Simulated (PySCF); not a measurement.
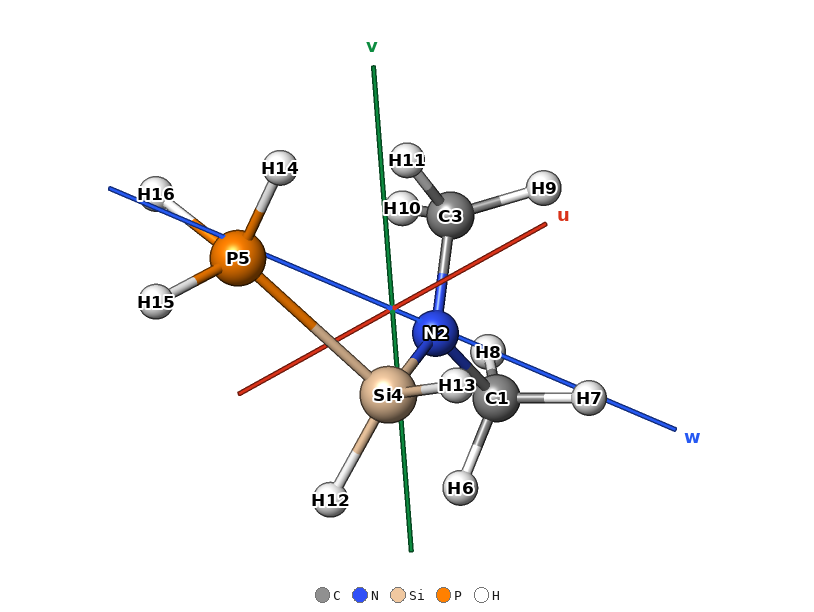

The lines u, v and w are the principal axes of the static dipole polarisability. Charge +1, singlet. Geometry: a distorted geometry made from a computed GFN2-xTB structure, not a minimum. Method: B3LYP/def2-SVPD (PySCF 2.14.0).

**Along which axis is the molecule most polarisable, and along which least?**

Most along w (close to the long direction C1···P5), least along u.

**Give the three principal values.**

u 68.4, v 80.3, w 101.4 bohr³; mean 83.4, anisotropy 28.9 bohr³.

The TDDFT B3LYP/def2-SVPD run behind this (16 atoms in its input) took 21 s (wall time) on one thread (processor not recorded).
